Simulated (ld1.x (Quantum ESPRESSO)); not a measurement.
**Pseudopotential generation for Pd**

System: palladium (Pd, Z = 46), core [Ar] 3d10, reference valence 4s2 4p6 4d10 5s0, valence charge 18.
Method: RRKJ potential, PBEsol, scalar-relativistic, made with ld1.x (Quantum ESPRESSO) 7.5.

**Outcome**

- outcome: ended with an error
- hardware: 1 CPU thread, shared host

**What went wrong**

The generator stopped with the message “compute_phi: phi has nodes before r_c”. In words: the RRKJ expansion in Bessel functions gave a pseudo-wave with a node inside its radius.

**Input file**
```
 &input
   title='Pd', zed=46., rel=1, dft='PBESOL', iswitch=3,
   config='[Kr] 4d10 5s0',
   nld=3, rlderiv=2.15, eminld=-8.0, emaxld=5.0, deld=0.04
 /
 &inputp
   pseudotype=2, tm=.false., rho0=0.005, lloc=0,
   nlcc=.true., rcore=0.70,
   file_pseudopw='Pd.UPF', file_wfcaegen='ae.wfc', file_wfcncgen='nc.wfc', file_beta='beta', file_chi='chi'
 /
3
4P  2  1   6.00   0.00  1.05  1.05  0.0
4D  3  2  10.00   0.00  1.95  1.95  0.0
4S  1  0   2.00   0.00  1.00  1.00  0.0
 &test
   configts(1)='4s2 4p6 4d10 5s0'
 /
```

Command:
```bash
ld1.x < Pd.in > Pd.out
```

**Log**
```
     Program LD1 v.7.5
     --------------------------- All-electron run ----------------------------

     Pd
     scalar relativistic calculation

     atomic number is 46.00
     dft =PBESOL   lsd =0 sic =0 latt =0  beta=0.20 tr2=1.0E-14
     Exchange-correlation= PBESOL
                           (   1   4  10   8   0   0   0)
     mesh =1235 r(mesh) =  99.12271 a.u. xmin = -7.00 dx = 0.01250
     1 Ry =  13.60569312 eV, c = 137.03599908

     n l     nl                  e(Ry)          e(Ha)          e(eV)
     1 0     1S 1( 2.00)     -1775.1810      -887.5905    -24152.5680
     2 0     2S 1( 2.00)      -259.1910      -129.5955     -3526.4728
     2 1     2P 1( 6.00)      -232.4207      -116.2103     -3162.2446
     3 0     3S 1( 2.00)       -46.7061       -23.3530      -635.4688
     3 1     3P 1( 6.00)       -37.9083       -18.9542      -515.7688
     4 0     4S 1( 2.00)        -6.2656        -3.1328       -85.2473
     4 1     4P 1( 6.00)        -3.7588        -1.8794       -51.1404
     3 2     3D 1(10.00)       -23.9237       -11.9619      -325.4986
     4 2     4D 1(10.00)        -0.2977        -0.1488        -4.0500
     5 0     5S 1( 0.00)        -0.2423        -0.1211        -3.2962

     final scf error:  8.7E-15 reached in  26 iterations

     Etot =  -10086.867267 Ry,   -5043.433634 Ha, -137238.820611 eV

     Ekin =   10461.850967 Ry,    5230.925484 Ha,  142340.733761 eV
     Encl =  -24380.167815 Ry,  -12190.083908 Ha, -331709.081578 eV
     Eh   =    4114.305882 Ry,    2057.152941 Ha,   55977.983248 eV
     Exc  =    -282.856302 Ry,    -141.428151 Ha,   -3848.456042 eV

     normalization and overlap integrals

     s(1S/1S) =  1.000000  <r> =   0.0319  <r2> =    0.0014  r(max) =   0.0207
     s(2S/2S) =  1.000000  <r> =   0.1384  <r2> =    0.0226  r(max) =   0.1175
     s(2P/2P) =  1.000000  <r> =   0.1207  <r2> =    0.0178  r(max) =   0.0938
     s(3S/3S) =  1.000000  <r> =   0.3796  <r2> =    0.1648  r(max) =   0.3401
     s(3P/3P) =  1.000000  <r> =   0.3789  <r2> =    0.1668  r(max) =   0.3358
     s(4S/4S) =  1.000000  <r> =   0.9467  <r2> =    1.0170  r(max) =   0.8469
     s(4P/4P) =  1.000000  <r> =   1.0444  <r2> =    1.2538  r(max) =   0.9129
     s(3D/3D) =  1.000000  <r> =   0.3578  <r2> =    0.1527  r(max) =   0.2819
     s(4D/4D) =  1.000000  <r> =   1.5889  <r2> =    3.2425  r(max) =   1.1012
     s(5S/5S) =  1.000000  <r> =   3.4145  <r2> =   13.7121  r(max) =   2.6748

     ------------------------ End of All-electron run ------------------------

     --------------------- Generating NC pseudopotential ---------------------

      Generating local pot.: lloc=0, matching radius rcloc =   1.0000

      Computing core charge for nlcc:

       r > 0.70 : true rho core
       r < 0.70 : rho core = a sin(br)/r    a=  19.15  b=   3.93

      Integrated core pseudo-charge :   4.17

      Wfc   4P  rcut= 1.047  Estimated cut-off energy=      160.79 Ry
     l=   1 Node at 0.06951996
      This function has    1 nodes for 0 < r <    1.047

 %%%%%%%%%%%%%%%%%%%%%%%%%%%%%%%%%%%%%%%%%%%%%%%%%%%%%%%%%%%%%%%%%%%%%%%%%%%%%%
     Error in routine compute_phi (1):
     phi has nodes before r_c
 %%%%%%%%%%%%%%%%%%%%%%%%%%%%%%%%%%%%%%%%%%%%%%%%%%%%%%%%%%%%%%%%%%%%%%%%%%%%%%

     stopping ...
```

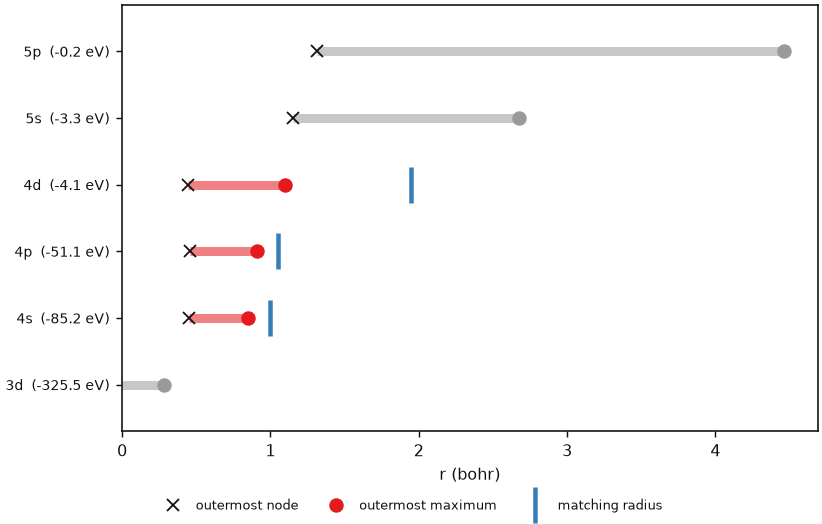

Figure 1. Outer shells of the all-electron reference atom: each bar runs from the outermost node (or the nucleus) to the outermost maximum of u(r); the tick is the radius chosen for the pseudo-wave. Shells without a tick have no pseudo-wave of their own. Levels, nodes and maxima are from ld1.x, scalar-relativistic.

- Radii against the shells: 4s: 1.00 bohr, outside the maximum; 4p: 1.05 bohr, outside the maximum; 4d: 1.95 bohr, outside the maximum.

Time and hardware: the calculation behind this lasted 0.09 s of wall time on one thread (processor not recorded).
